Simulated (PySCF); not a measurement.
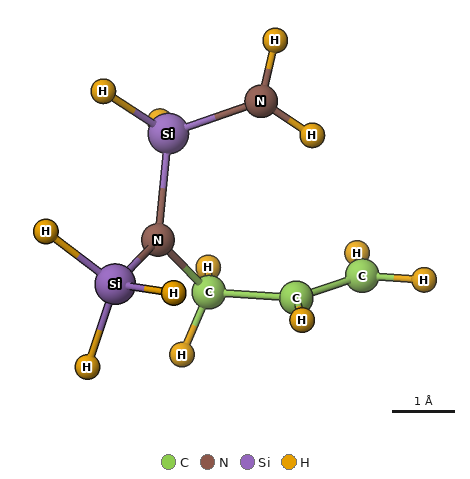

Figure 1. The input geometry (ball-and-stick view, seen at a tilt). Bond lengths as drawn: C–C 1.32 to 1.50 Å, C–H 1.08 to 1.10 Å, C–N 1.45 Å, H–N 1.01 Å, H–Si 1.46 to 1.47 Å and N–Si 1.72 to 1.74 Å.

# NMR shielding calculation of C$_{3}$H$_{12}$N$_{2}$Si$_{2}$

System: C$_{3}$H$_{12}$N$_{2}$Si$_{2}$.
Method: GIAO PBE0/pcSseg-1 NMR shielding, non-relativistic, gas phase (PySCF 2.14.0).

The geometry comes from this level: GFN2-xTB, NEB image 0 of 0 to 8. It belongs to a series of runs on one base structure; here: NEB image 0 of 0 to 8. Figures and captions count atoms from 1; the log counts them from 0 in places.

What the program printed
```
coarse grid: 16072 points
cycle   1  E = -809.3737729028  dE =  6.057e-01  |g| = 5.733e-01  |ddm| = 3.858e+00
cycle   2  E = -809.3210813359  dE =  5.269e-02  |g| = 7.561e-01  |ddm| = 1.231e+00
cycle   3  E = -809.4453569634  dE = -1.243e-01  |g| = 8.529e-02  |ddm| = 8.018e-01
cycle   4  E = -809.4466867197  dE = -1.330e-03  |g| = 3.614e-02  |ddm| = 9.880e-02
cycle   5  E = -809.4469690665  dE = -2.823e-04  |g| = 1.244e-02  |ddm| = 4.017e-02
cycle   6  E = -809.4470035156  dE = -3.445e-05  |g| = 3.230e-03  |ddm| = 1.252e-02
cycle   7  E = -809.4470060313  dE = -2.516e-06  |g| = 5.900e-04  |ddm| = 3.159e-03
final grid: 143928 points
cycle   8  E = -809.4823889671  dE = -2.996e-05  |g| = 8.604e-03  |ddm| = 3.050e-02
cycle   9  E = -809.4823781655  dE =  1.080e-05  |g| = 1.109e-02  |ddm| = 1.741e-02
cycle  10  E = -809.4824060382  dE = -2.787e-05  |g| = 1.292e-03  |ddm| = 1.036e-02
cycle  11  E = -809.4824064147  dE = -3.765e-07  |g| = 2.980e-04  |ddm| = 1.248e-03
cycle  12  E = -809.4824064336  dE = -1.892e-08  |g| = 1.102e-04  |ddm| = 3.257e-04
cycle  13  E = -809.4824064363  dE = -2.728e-09  |g| = 2.671e-05  |ddm| = 1.099e-04
cycle  14  E = -809.4824064365  dE = -1.719e-10  |g| = 4.601e-06  |ddm| = 3.102e-05
```

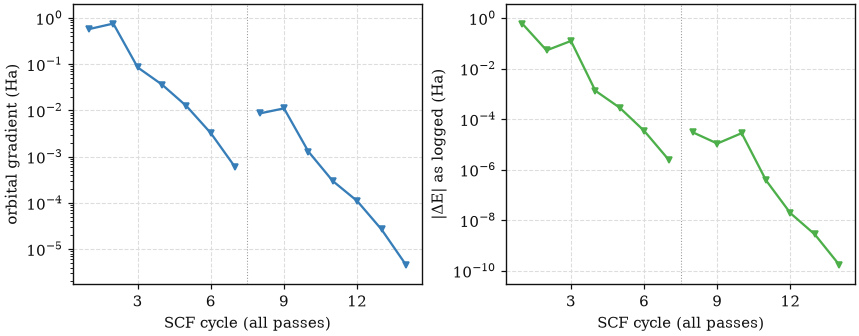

Figure 2. Convergence of the self-consistent field: orbital gradient and size of the energy change against the SCF cycle. The dotted line marks the change from a coarse to the final integration grid. The first 7 cycles use a coarse grid, the final grid takes over at cycle 8, and the field converges after 14 cycles in all.

```
converged SCF energy = -809.4824064365

GIAO shielding tensors (ppm)
atom      isotropic    diamagn.    paramagn.     s11        s22        s33       span
  0 C       67.501     254.907    -187.406    -40.902     81.452    161.953    202.855
  1 C       34.203     260.357    -226.153    -95.878     39.740    158.747    254.625
  2 C      127.600     244.382    -116.782    108.569    125.224    149.007     40.438
  3 N      232.074     330.142     -98.068    203.889    239.049    253.284     49.395
  4 Si     394.630     881.126    -486.497    336.082    371.080    476.726    140.644
  5 Si     372.571     881.773    -509.202    343.315    361.044    413.352     70.037
  6 N      242.060     320.121     -78.061    209.171    239.723    277.287     68.116
  7 H       26.480      29.855      -3.375     23.446     25.687     30.306      6.860
  8 H       26.305      31.852      -5.547     22.669     26.171     30.074      7.405
  9 H       25.046      33.831      -8.785     20.957     25.151     29.030      8.072
 10 H       27.875      31.156      -3.281     23.761     27.450     32.413      8.652
 11 H       28.076      32.474      -4.398     24.666     26.854     32.707      8.041
 12 H       27.068      30.032      -2.965     23.848     25.278     32.077      8.229
 13 H       26.823      29.979      -3.156     23.117     25.340     32.013      8.896
 14 H       26.568      30.327      -3.760     22.659     24.891     32.153      9.494
 15 H       26.405      30.898      -4.493     23.040     24.775     31.401      8.361
 16 H       26.757      30.566      -3.809     23.337     24.899     32.035      8.698
 17 H       30.581      34.637      -4.056     21.218     29.297     41.228     20.010
 18 H       31.879      30.418       1.461     24.981     26.608     44.047     19.065
```

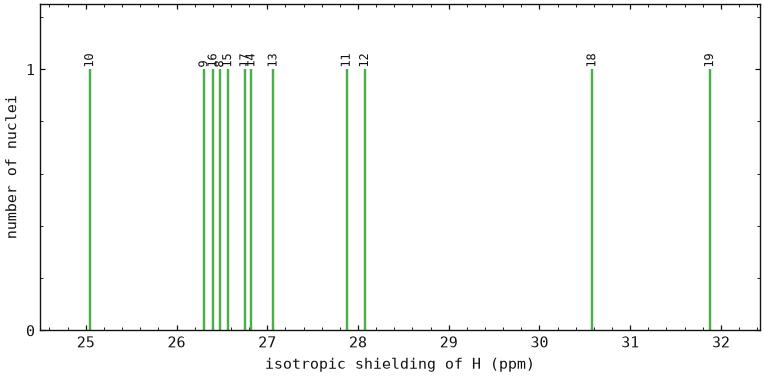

Figure 3. Isotropic shieldings of the hydrogen nuclei in this fixed geometry, labelled by atom number; shielding grows to the right, so chemical shift grows to the left. The least shielded is H10 (25.0 ppm), the most shielded H19 (31.9 ppm).

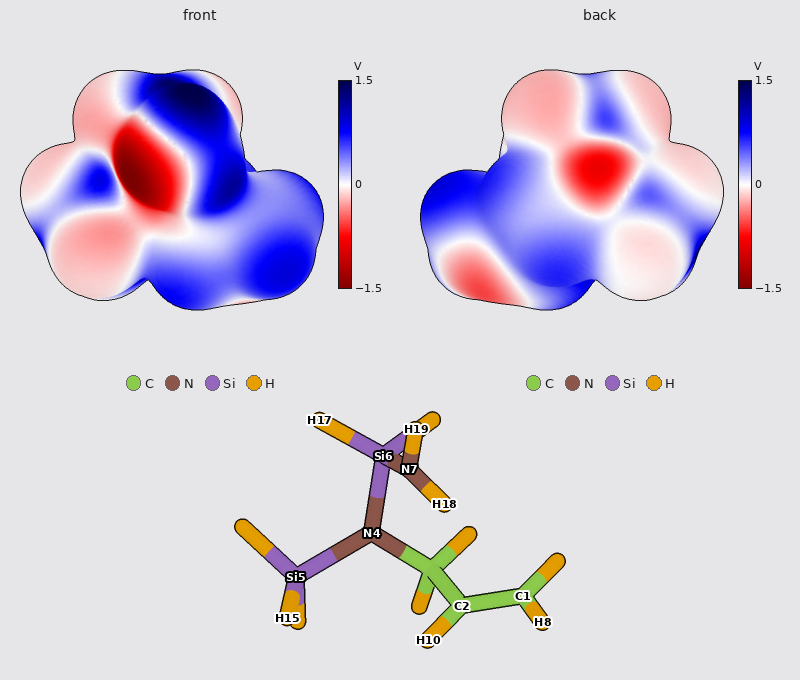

Figure 4. The electrostatic potential painted on the density surface at 0.002 e/bohr³, seen at a tilt and from behind; red is negative and blue positive. The bare structure is drawn below in the same view. Its dipole moment is 1.58 D.

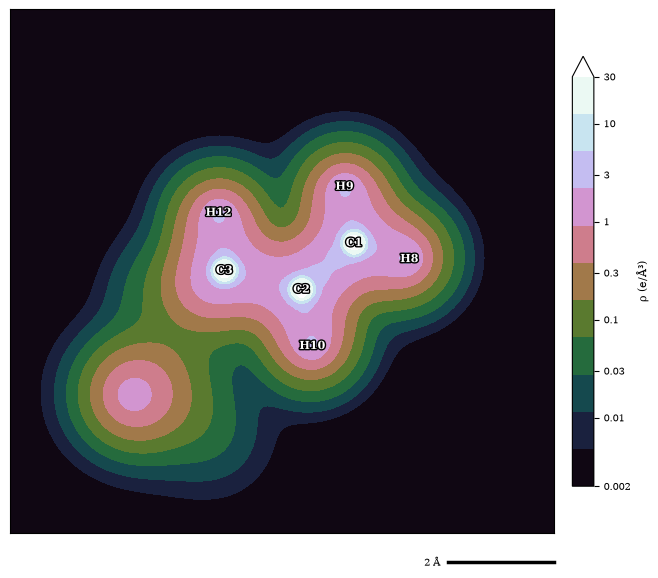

Figure 5. Total electron density on the plane of atoms C2, C3 and H12. The section cuts through C and H sites. C–C (1.32 Å): ρ is about 2.3 e/Å³ halfway. C–C (1.50 Å): ρ at the midpoint is about 1.8 e/Å³. C–H (1.08 Å): ρ is about 2 e/Å³ halfway.

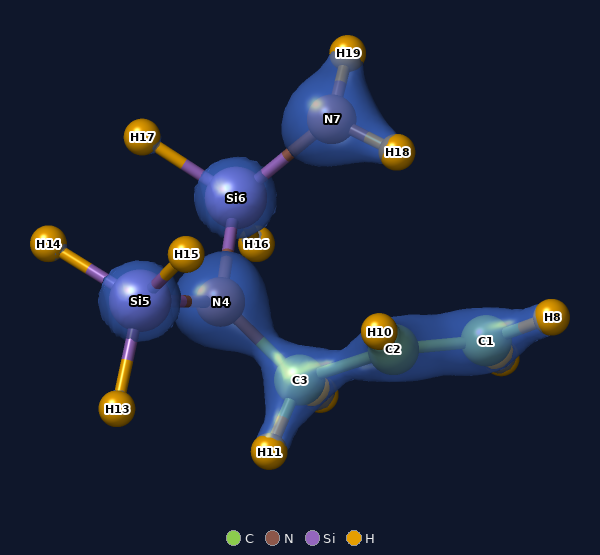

Figure 6. Isosurface of the electron density at 1.5 e/Å³ (blue), seen at a tilt. At this value the surface falls into nine separate pieces. It is pinched off along the Si–N (1.72 Å) contacts. On the grid the lowest density along these lines, outside the cores, is 2.3 e/Å³ (C–C, 1.32 Å), 1.8 e/Å³ (C–N, 1.45 Å), 0.93 e/Å³ (Si–N, 1.72 Å) and 2.3 e/Å³ (N–H, 1.01 Å).

This output came from the following input.

Input file
```
{"job": {"kind": "nmr", "xc": "PBE0", "basis": "pcSseg-1", "pop": false}, "charge": 0, "multiplicity": 1}
C     -1.124100     2.271500     0.578100
C     -1.294600     1.025500     0.176500
C     -0.874700    -0.184500     0.951700
N      0.063800    -1.006200     0.209200
Si    -0.578400    -2.133400    -0.933700
Si     1.717200    -0.464800     0.205700
N      1.864400     0.901300    -0.835200
H     -1.428000     3.115400    -0.019600
H     -0.684000     2.501000     1.535400
H     -1.730800     0.808300    -0.789500
H     -1.763900    -0.783000     1.182000
H     -0.417400     0.123400     1.897000
H     -1.761000    -2.719100    -0.291300
H      0.459900    -3.130100    -1.166800
H     -0.990100    -1.525700    -2.208900
H      2.036800    -0.213800     1.621900
H      2.555300    -1.510200    -0.364600
H      1.166400     1.626300    -0.771800
H      2.773500     1.307400    -0.983600
```

The first line tells a small driver script what to run in PySCF; the rest is the geometry in Å.

Launch command:
```bash
OMP_NUM_THREADS=1 python <driver script> task.json out
```

Key numbers

| quantity | value |
| --- | --- |
| outcome | converged |
| total energy | −809.482406 hartree |
| HOMO | −6.97 eV |
| LUMO | −0.05 eV |
| dipole moment | 1.58 D |
| isotropic shielding, C | 34.2 to 127.6 ppm |
| isotropic shielding, N | 232.1 to 242.1 ppm |
| isotropic shielding, Si | 372.6 to 394.6 ppm |
| isotropic shielding, H | 25.0 to 31.9 ppm |
| hardware | 1 CPU thread, shared host |
| wall time | 88 s |
| peak memory | 0.87 GiB |

Hardware: one thread of AMD EPYC. The machine was shared with other jobs.
